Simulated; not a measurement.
# Simulated STM of F-SiC-H chair, 2 layers, AB

Wanted: filled- and empty-state images of F-SiC-H chair, 2 layers, AB.

Method: plane-wave DFT, LDA, built-in PAW, in the first sound run; inputs show where later runs differ.

### 1. Set-up

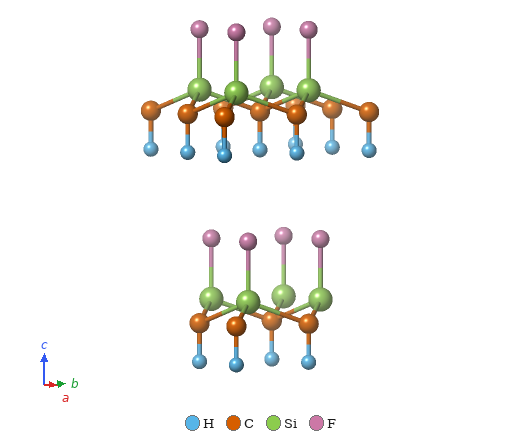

The cell as given, from the side, with the c axis up (hydrogen blue, carbon orange, silicon green, fluorine pink). 2×2×1 cells are drawn. Some periodic images of atoms are drawn too.

The cell holds 8 atoms: 2 H, 2 C, 2 Si and 2 F. Cell: a = 3.086 Å, b = 3.086 Å, c = 49.447 Å, α = 90.0°, β = 90.0°, γ = 120.0°. Vacuum lies along c.

### 2. Relaxing the slab

The starting cell is a guess, so the in-plane lattice and the atoms are relaxed first, with the slab cut off from its images along the normal.

input.yaml reads:

```yaml
crystal:
  lattice:
    - [3.0855, 0.0, 0.0]
    - [-1.54275, 2.6721213834, 0.0]
    - [0.0, 0.0, 49.4466666688]
  atoms:
    - { symbol: H, position: [0.6666666667, 0.3333333333, 0.4064985843] }
    - { symbol: C, position: [0.6666666667, 0.3333333333, 0.4281380612] }
    - { symbol: Si, position: [0.3333333333, 0.6666666667, 0.4407442362] }
    - { symbol: F, position: [0.3333333333, 0.6666666667, 0.4747202373] }
    - { symbol: H, position: [0.0, 0.0, 0.5252797627] }
    - { symbol: C, position: [0.0, 0.0, 0.5469192396] }
    - { symbol: Si, position: [0.6666666667, 0.3333333333, 0.5595254146] }
    - { symbol: F, position: [0.6666666667, 0.3333333333, 0.5935014157] }
  periodic: [true, true, false]
kpoints:
  mp_grid: { grid: [10, 10, 1] }
hamiltonian:
  xc: lda
scf:
  occupations: { method: fermi_dirac, width: 0.05 }
  convergence: { dr2_threshold: 1.0e-09 }
relax:
  f_tol: 0.015
  max_steps: 90
  cell: {}
output:
  write_potential: true
  write_density: true
  volumetric_format: npy
```

On the command line:

```bash
$ dft run input.yaml --threads 4 --pin off --max-ram 6144MiB --backend cpu --events-out ev --progress --plain --runs-dir out
```

Numbers of over 12 decimals in the logs are rounded to 6 here.

Log:

```text
Warning: relax.cell: scf.convergence.dr2_threshold = 1e-9 eV is looser than the 2.15962793847e-10 eV advised for a relaxation that steers and ends on the stress (1e-10 eV for each atom of the cell: 8, times the square of relax.cell.stress_2d_tol = 0.05 N/m over 19.2 Å (the atoms' height at the walk's start and 5 Å past either face), 2.598e-2 GPa, over a crystal's default 0.05). What an SCF threshold leaves in a stress goes as its square root, and in the free energy as the threshold itself, and one threshold admits the most on a small cell: [figures from the program's tests cut] Set scf.convergence.dr2_threshold to 2.15962793847e-10 eV or tighter. [rest of the remark cut]
Engine: dft, aarch64-unknown-linux-gnu
Pseudopotentials: kind: paw
Pseudopotential: H, paw, valence charge 1, recommended cutoff 420 eV (normal), H.paw
Pseudopotential: C, paw, valence charge 4, recommended cutoff 420 eV (normal), C.paw
Pseudopotential: Si, paw, valence charge 4, recommended cutoff 420 eV (normal), Si.paw
Pseudopotential: F, paw, valence charge 7, recommended cutoff 420 eV (normal), F.paw
Functional definition: SPW92
  exchange = slater_x
  correlation = pw_c
Crystal: 8 atoms, lattice volume = 407.679 Å³
Basis set: ecut = 420 eV, 7917 PW (Γ)
Bands: 24, of which v1, the nominal top of the filled ones, is band 16 counted from 1 (15 counted from 0)
Symmetry: 6 space group operations
Space group: P3m1 (ITA 156), of the structure as read, at distance tolerance 7.4e-5 Å
k-points: 14 of 100 (time reversal used)
Non-local potential: H, projectors of the file, l = 0: 2, l = 1: 1
Non-local potential: C, projectors of the file, l = 0: 2, l = 1: 2, l = 2: 1
Non-local potential: Si, projectors of the file, l = 0: 2, l = 1: 2, l = 2: 2
Non-local potential: F, projectors of the file, l = 0: 2, l = 1: 2, l = 2: 1
PAW form: soft (Blöchl's): semilocal exchange-correlation on the pseudo side does not see the compensation charge
PAW frozen core: C, regenerated for the run's functional, and the local potential with it (the file was generated under x = pbe(κ = 0.804, μ = 0.219515), c = pbe(β = 0.066725))
PAW frozen core: Si, regenerated for the run's functional, and the local potential with it (the file was generated under x = pbe(κ = 0.804, μ = 0.219515), c = pbe(β = 0.066725))
PAW frozen core: F, regenerated for the run's functional, and the local potential with it (the file was generated under x = pbe(κ = 0.804, μ = 0.219515), c = pbe(β = 0.066725))
PAW one-centre angular grid: H, 110 points (default); XC on 64 Gauss nodes
PAW one-centre angular grid: C, 110 points (default); XC on 64 Gauss nodes
PAW one-centre angular grid: Si, 110 points (default); XC on 64 Gauss nodes
PAW one-centre angular grid: F, 110 points (default); XC on 64 Gauss nodes
Initial density: superposition of atomic densities (neutral atoms: chi_scale 0, normalization atom), corrected by the library's trained network
Initial wavefunctions: pseudopotential atomic-orbital guess
Functional: x = slater, c = lda
SCF iter   1: F=—  HF=-3324.742767 eV  |F-HF|=—  |Δ(HF+E_count)|=         —  Δρ=5.92e-3  dr2=3.02e-1  ethr=1.77e-3  ⟨swp⟩=14.8  Hψ=3001  notcnv=0  defer=11
preconditioner: auto → Resta (q_TF=auto, 1.785 Å⁻¹)  ε∞=1.7  [insulator: Δε(μ)=2.100 eV  Ē_g=11.368 eV  σ=0.050 eV  W_gap=1.00  n_scr=28 (ndim 8)  ℏωp=9.7 eV  f_vac=0.759  D(μ)=0.00/eV (n_scr^D=0)  ε∞_Penn≈1.7  vacuum switching on, ρ_ref=9.4e-3 e/Å³]
SCF iter   2: F=—  HF=-3324.632368 eV  |F-HF|=—  |Δ(HF+E_count)|=   1.10e-1  Δρ=2.56e-3  dr2=4.37e-2  ethr=9.44e-4  ⟨swp⟩=3.3  Hψ=722  notcnv=0  defer=37
preconditioner: auto → LDOS  [metal: Δε(μ)=0.080 eV  Ē_g=10.667 eV  σ=0.050 eV  W_gap=0.35  n_scr=28 (ndim 8)  ℏωp=9.7 eV  f_vac=0.761  D(μ)=0.48/eV (n_scr^D=6)  β→1.0]
SCF iter   3: F=—  HF=-3324.624757 eV  |F-HF|=—  |Δ(HF+E_count)|=   7.61e-3  Δρ=1.42e-3  dr2=3.53e-2  ethr=1.37e-4  ⟨swp⟩=4.9  Hψ=990  notcnv=0  defer=30
SCF iter   4: F=—  HF=-3324.633461 eV  |F-HF|=—  |Δ(HF+E_count)|=   8.70e-3  Δρ=1.91e-3  dr2=5.33e-1  ethr=1.10e-4  ⟨swp⟩=3.4  Hψ=547  notcnv=0  defer=30  recentre
SCF iter   5: F=—  HF=-3324.621704 eV  |F-HF|=—  |Δ(HF+E_count)|=   1.18e-2  Δρ=3.92e-4  dr2=1.89e-2  ethr=1.10e-4  ⟨swp⟩=2.1  Hψ=528  notcnv=0  defer=31
SCF iter   6: F=—  HF=-3324.621451 eV  |F-HF|=—  |Δ(HF+E_count)|=   2.52e-4  Δρ=2.54e-4  dr2=1.06e-2  ethr=5.90e-5  ⟨swp⟩=2.0  Hψ=411  notcnv=0  defer=31
SCF iter   7: F=—  HF=-3324.621200 eV  |F-HF|=—  |Δ(HF+E_count)|=   2.51e-4  Δρ=1.04e-4  dr2=1.41e-3  ethr=3.31e-5  ⟨swp⟩=1.9  Hψ=358  notcnv=0  defer=31
SCF iter   8: F=—  HF=-3324.621240 eV  |F-HF|=—  |Δ(HF+E_count)|=   3.96e-5  Δρ=7.03e-5  dr2=1.24e-4  ethr=4.41e-6  ⟨swp⟩=2.0  Hψ=365  notcnv=0  defer=31
SCF iter   9: F=—  HF=-3324.621269 eV  |F-HF|=—  |Δ(HF+E_count)|=   2.96e-5  Δρ=5.66e-5  dr2=4.11e-5  ethr=3.87e-7  ⟨swp⟩=2.4  Hψ=504  notcnv=0  defer=31
SCF iter  10: F=—  HF=-3324.621269 eV  |F-HF|=—  |Δ(HF+E_count)|=   2.34e-7  Δρ=3.52e-5  dr2=5.85e-5  ethr=1.29e-7  ⟨swp⟩=2.9  Hψ=557  notcnv=0  defer=31
SCF iter  11: F=—  HF=-3324.621268 eV  |F-HF|=—  |Δ(HF+E_count)|=   1.10e-6  Δρ=1.04e-5  dr2=6.26e-6  ethr=1.29e-7  ⟨swp⟩=1.4  Hψ=350  notcnv=0  defer=31
SCF iter  12: F=—  HF=-3324.621267 eV  |F-HF|=—  |Δ(HF+E_count)|=   1.21e-6  Δρ=3.90e-6  dr2=5.76e-7  ethr=1.96e-8  ⟨swp⟩=2.1  Hψ=446  notcnv=0  defer=31
SCF iter  13: F=—  HF=-3324.621292 eV  |F-HF|=—  |Δ(HF+E_count)|=   2.47e-5  Δρ=1.88e-6  dr2=9.99e-8  ethr=1.80e-9  ⟨swp⟩=2.1  Hψ=471  notcnv=0  defer=31
SCF iter  14: F=—  HF=-3324.621292 eV  |F-HF|=—  |Δ(HF+E_count)|=   2.15e-8  Δρ=1.22e-6  dr2=1.52e-8  ethr=3.12e-10  ⟨swp⟩=3.1  Hψ=566  notcnv=0  defer=31
SCF iter  15: F=—  HF=-3324.621292 eV  |F-HF|=—  |Δ(HF+E_count)|=   1.64e-9  Δρ=3.80e-7  dr2=1.85e-9  ethr=4.74e-11  ⟨swp⟩=2.7  Hψ=496  notcnv=0  defer=31
SCF iter  16: F=-3324.621292 eV  HF=-3324.621292 eV  |F-HF|=2.32e-10  |Δ(HF+E_count)|=  3.06e-10  Δρ=1.56e-7  dr2=3.81e-10  ethr=3.13e-12  ⟨swp⟩=11.9  Hψ=2459  notcnv=0
SCF 1 converged in 16 iterations: F = -3324.621292 eV  dr2 = 3.81e-10
  greatest PAW one-centre occupation: 0.928 electrons in one spin orbital (limit 2), on the F atom at site 7 (counted from 0), in its partial waves of l = 0
relax step   1: F+E_penalty+E_count = -3324.62129159 eV  Δ(F+E_penalty+E_count) = +0.000e0 eV  max|allowed force component| = 3.016e0 eV/Å  Δτ_max = 0.0000 Å  P = -2.570 N/m  Ω = 407.679 Å³  fix = [c, alpha, beta]  reactions: c +0.000 N/m  (16 SCF iters, accepted)
Crystal: 8 atoms, lattice volume = 412.024 Å³
Basis set: ecut = 420 eV, 8001 PW (Γ)
Initial density: handed on by an earlier stage of this run
[...]
SCF 3 converged in 14 iterations: F = -3325.090881 eV  dr2 = 6.68e-10
  greatest PAW one-centre occupation: 0.930 electrons in one spin orbital (limit 2), on the F atom at site 7 (counted from 0), in its partial waves of l = 0
relax step   3: F+E_penalty+E_count = -3325.09088067 eV  Δ(F+E_penalty+E_count) = -1.285e-1 eV  max|allowed force component| = 6.505e-1 eV/Å  Δτ_max = 0.1916 Å  P = -0.125 N/m  Ω = 406.825 Å³  energy of the carried Pulay correction = +7.756e-4 eV  fix = [c, alpha, beta]  reactions: c -0.000 N/m  (14 SCF iters, accepted)
[...]
relax step   4: F+E_penalty+E_count = -3325.10314020 eV  Δ(F+E_penalty+E_count) = -1.226e-2 eV  max|allowed force component| = 5.927e-2 eV/Å  Δτ_max = 0.0828 Å  P = -0.137 N/m  Ω = 406.821 Å³  energy of the carried Pulay correction = +7.800e-4 eV  fix = [c, alpha, beta]  reactions: c -0.000 N/m  (14 SCF iters, accepted)
[...]
relax step   5: F+E_penalty+E_count = -3325.10377949 eV  Δ(F+E_penalty+E_count) = -6.393e-4 eV  max|allowed force component| = 3.020e-2 eV/Å  Δτ_max = 0.0439 Å  P = +0.004 N/m  Ω = 406.549 Å³  energy of the carried Pulay correction = +1.027e-3 eV  fix = [c, alpha, beta]  reactions: c +0.000 N/m  (13 SCF iters, accepted)
[...]
relax step   6: F+E_penalty+E_count = -3325.10407700 eV  Δ(F+E_penalty+E_count) = -2.975e-4 eV  max|allowed force component| = 3.457e-3 eV/Å  Δτ_max = 0.0086 Å  P = +0.075 N/m  Ω = 406.333 Å³  energy of the carried Pulay correction = +1.224e-3 eV  fix = [c, alpha, beta]  reactions: c +0.000 N/m  (10 SCF iters, accepted)
[...]
relax step   7: F+E_penalty+E_count = -3325.10396270 eV  Δ(F+E_penalty+E_count) = +1.143e-4 eV  max|allowed force component| = 2.490e-3 eV/Å  Δτ_max = 0.0065 Å  P = +0.006 N/m  Ω = 406.493 Å³  energy of the carried Pulay correction = +1.078e-3 eV  fix = [c, alpha, beta]  reactions: c +0.000 N/m  (10 SCF iters, accepted)
Initial wavefunctions: pseudopotential atomic-orbital guess (no wavefunctions were taken with the density)
iter 1 solved again at ethr=4.10e-7 eV; its pass at ethr=3.10e-3 eV (dr2=1.31e-4 eV) is discarded
SCF iter   1: F=—  HF=-3325.102773 eV  |F-HF|=—  |Δ(HF+E_count)|=         —  Δρ=1.62e-5  dr2=1.66e-7  ethr=4.10e-7  ⟨swp⟩=5.3  Hψ=4635  notcnv=0
eigensolver tolerance schedule: the retry pair's looser diagonalisation over-reported the residual by 788.79 of it (diagonalisation noise at 0.12 of the residual, at the tolerance the schedule requests for it); recorded, not acted on — ethr = c·dr2/N_el stays at c = 1.0e-1
preconditioner: auto → LDOS  [insulator: Δε(μ)=0.158 eV  Ē_g=11.082 eV  σ=0.050 eV  W_gap=0.50  n_scr=28 (ndim 8)  ℏωp=9.7 eV  f_vac=0.778  D(μ)=0.44/eV (n_scr^D=6)  ε∞_Penn≈1.8  β→1.0]
SCF iter   2: F=—  HF=-3325.102799 eV  |F-HF|=—  |Δ(HF+E_count)|=   2.64e-5  Δρ=1.09e-5  dr2=2.70e-7  ethr=5.20e-10  ⟨swp⟩=4.5  Hψ=986  notcnv=0
SCF iter   3: F=—  HF=-3325.102799 eV  |F-HF|=—  |Δ(HF+E_count)|=   5.85e-8  Δρ=5.29e-6  dr2=8.74e-8  ethr=5.20e-10  ⟨swp⟩=2.1  Hψ=581  notcnv=0
SCF iter   4: F=—  HF=-3325.102799 eV  |F-HF|=—  |Δ(HF+E_count)|=   2.12e-8  Δρ=1.17e-6  dr2=4.15e-9  ethr=2.73e-10  ⟨swp⟩=3.6  Hψ=718  notcnv=0
SCF iter   5: F=-3325.102799 eV  HF=-3325.102799 eV  |F-HF|=1.00e-10  |Δ(HF+E_count)|=  8.03e-10  Δρ=2.13e-7  dr2=1.71e-10  ethr=3.13e-12  ⟨swp⟩=15.9  Hψ=3394  notcnv=0
SCF 8 converged in 5 iterations: F = -3325.102799 eV  dr2 = 1.71e-10
relax step   8: F+E_penalty+E_count = -3325.10279898 eV  Δ(F+E_penalty+E_count) = +1.164e-3 eV  max|allowed force component| = 2.571e-3 eV/Å  Δτ_max = 0.0000 Å  P = -0.048 N/m  Ω = 406.493 Å³  fix = [c, alpha, beta]  reactions: c -0.000 N/m  stress off target by 4.76e-2 N/m on what of the cell is left free  SCF on the basis re-selected at this cell (its energy is not comparable with the rows above)  (5 SCF iters)
basis re-selected at this cell: Δ(F+E_penalty+E_count) = +1.164e-3 eV, ΔP = -0.054 N/m vs the last step (what re-selecting the basis moved, of the pressure what is left beyond the Pulay correction that the steps carried, after the strain that the cell walked since its last selection, with what the two solves' SCF thresholds leave and, on support functions, any second-order correction that the steps lacked; it is no m [...]
WARN: The output density's exchange-correlation potential varies sharply where the density is thin. Do not read a vacuum level from v_tot or v_xc, or from such a field of the output density. On a cell that repeats whose density bears no net charge and no dipole along the vacuum's axis use v_es (v_loc + v_h of the components); under efield.dipole_correction with no amplitude use v_es + v_field, which holds any externa [...]
SCF converged after 5 iterations
Free energy (F): -3325.102799 eV
Harris-Foulkes:  -3325.102799 eV  (|F-HF|=1.00e-10)
Internal energy: -3325.099030 eV  (E = F + TS)
E sigma→0 (E₀):  -3325.100914 eV
Entropy (-TS):   -0.003769 eV (-0.471 meV/atom)
Fermi energy:    -5.174994 eV
--- Per-component energies (eV) ---
  E_band       = -457.933331
  E_kinetic    = 710.944598
  E_local      = -104467.804793  (includes V_loc(G=0)·N_el)
  E_nonlocal   = 262.666646
  E_hartree    = 51817.306224
  E_xc         = -381.159035
  E_vxc        = -441.195952  (∫ρ·V_xc dr)
  E_paw        = -1532.697737  (= ΣΔE_a)
  E_vpaw       = -157.158283  (= ΣTr[D̂ρ^β])
  E_aug_tail   = 0.001583  (compensation charges beyond the density's cutoff)
  E_ewald      = 50265.122655
  E_core_change = 0.520830  (= ΣΔE_core)
  E_smearing   = -0.003769  (= −TS)
  E_closure    = -0.000000  (closes the sum)
  Σ components = -3325.102799   (vs F -3325.102799, Δ=0.00e0)
--- Forces (eV/Å), atoms counted from 1 ---
  atom   1  H     -0.00000000     0.00000000    -0.00031586
  atom   2  C      0.00000000    -0.00000000    -0.00076498
  atom   3  Si     0.00000000     0.00000000     0.00258378
  atom   4  F      0.00000000    -0.00000000    -0.00152534
  atom   5  H     -0.00000000     0.00000000    -0.00020521
  atom   6  C      0.00000000    -0.00000000    -0.00110429
  atom   7  Si     0.00000000     0.00000000     0.00228645
  atom   8  F      0.00000000    -0.00000000    -0.00085350
  max |Σ_I F_I| component: 1.01e-4 eV/Å
--- 2D stress c σ (N/m, compression-positive) ---
       -0.047615      -0.000000      -0.000000
       -0.000000      -0.047615       0.000000
       -0.000000       0.000000      -0.000000
  P = ½ c Tr σ = -0.0476 N/m
--- Band table (eV; the first three rows and the last of 14) ---
  k-point 0: bands = [... 12 lower, -8.4163, -8.4163, -5.2266, -5.1850, -5.1850, -3.8220, -3.3506, -3.1070, ... 4 higher]
  k-point 1: bands = [... 12 lower, -8.4639, -8.4593, -5.9056, -5.3645, -5.0270, -3.6107, -3.1187, -2.8141, ... 4 higher]
  k-point 2: bands = [... 12 lower, -8.5928, -8.5736, -7.2897, -5.7695, -4.4494, -3.0667, -2.8587, -2.4061, ... 4 higher]
  k-point 13: bands = [... 12 lower, -10.1226, -9.4754, -8.3355, -7.8323, -2.4666, -1.3573, -0.4669, 0.6795, ... 4 higher]
  the weakly bound empty levels are not read free of the cell's end (no_gap_told)
--- Relaxed structure (7 steps of the walk, 7 accepted, 1 SCFs on fresh bases) ---
  F+E_penalty+E_count = -3325.10279898 eV   max|allowed force component| = 2.571e-3 eV/Å   (the final SCF, on the basis selected at the relaxed cell)
  cell:  # Å, volume = 406.4926 Å³
    - [3.081006, 0.0, 0]
    - [-1.540503, 2.668229, 0]
    - [0, 0, 49.4466666688]
  atoms:
    - { symbol: H, position: [0.666667, 0.333333, 0.414440] }
    - { symbol: C, position: [0.666667, 0.333333, 0.436906] }
    - { symbol: Si, position: [0.333333, 0.666667, 0.447989] }
    - { symbol: F, position: [0.333333, 0.666667, 0.480039] }
    - { symbol: H, position: [-2.3129646347434474e-17, -1.8503717076008872e-17, 0.518555] }
    - { symbol: C, position: [-2.312964634743448e-17, -1.8503717076008872e-17, 0.540987] }
    - { symbol: Si, position: [0.666667, 0.333333, 0.552246] }
    - { symbol: F, position: [0.666667, 0.333333, 0.584166] }
```

The job ended after 33 s (4 threads of Arm Neoverse V2, shared host; peak memory 0.64 GiB; 2.1 min of CPU time).

The steps of the relaxation:

| step | energy less that of the first step (eV) | largest force component (eV/Å) | volume (Å³) |
| --- | --- | --- | --- |
| 1 | 0.0000 | 3.0160 | 407.68 |
| 2 | -0.3411 | 1.8561 | 412.02 |
| 3 | -0.4696 | 0.6505 | 406.83 |
| 4 | -0.4818 | 0.0593 | 406.82 |
| 5 | -0.4825 | 0.0302 | 406.55 |
| 6 | -0.4828 | 0.0035 | 406.33 |
| 7 | -0.4827 | 0.0025 | 406.49 |
| 8* | -0.4815 | 0.0026 | 406.49 |

Relaxation steps marked * repeat the geometry before them on a plane-wave basis chosen anew for their cell, so energy and pressure can jump there.

The run keeps the 6 symmetry operations that it works with, so distortions that break them were not tested.

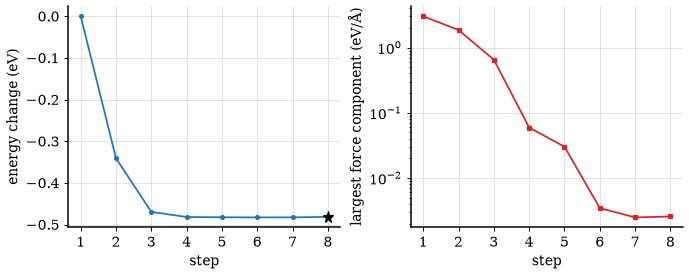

Energy and largest force along the relaxation. Stars mark steps on a basis chosen anew.

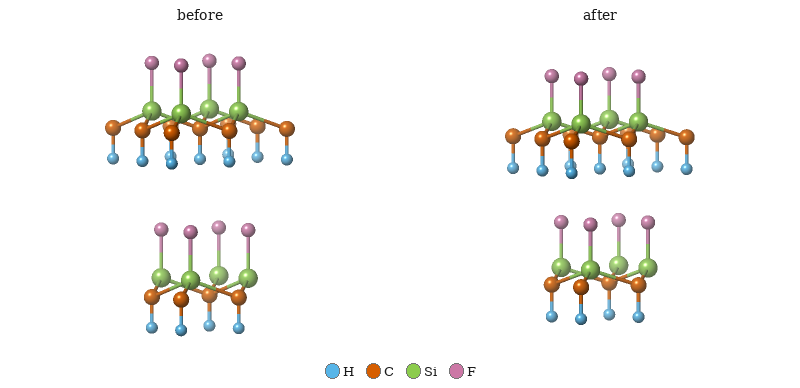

Before and after, at one scale.

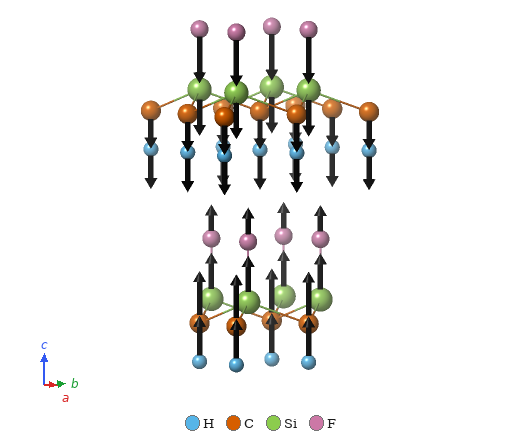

Displacements in the relaxation, exaggerated, measured against the changing cell; the longest in the cell stands for 0.46 Å. 2×2×1 cells are drawn. Some periodic images of atoms are drawn too.

| cell as run | before | after | change |
| --- | --- | --- | --- |
| a (Å) | 3.086 | 3.081 | -0.1 % |
| b (Å) | 3.086 | 3.081 | -0.1 % |

The atoms that moved most (Å, along periodic axes as changes of fractional coordinates times the final cell, across vacuum about the mean position):

```
atom     dx     dy      dz  length
  F8  0.000  0.000  -0.462   0.462
  C2  0.000  0.000   0.434   0.434
  H1  0.000  0.000   0.393   0.393
 Si7  0.000  0.000  -0.360   0.360
 Si3  0.000  0.000   0.358   0.358
  H5  0.000  0.000  -0.333   0.333
  C6  0.000  0.000  -0.293   0.293
  F4  0.000  0.000   0.263   0.263
```

Numbers from this step:

```yaml
energy_at_zero_smearing: -3325.1009 eV
```

The lattice constant a goes from 3.086 to 3.081 Å.

[end of part 1 of 3]

[Logs are printed without paths, hosts, clocks, repeated set-up lines and the standing remarks that a program may print on its own settings, such as how far it seeks lower states.]

[Hosts, paths, dates, database ids (printed as entryN), source tags and the programs' standing remarks are cut or masked in the printed files.]
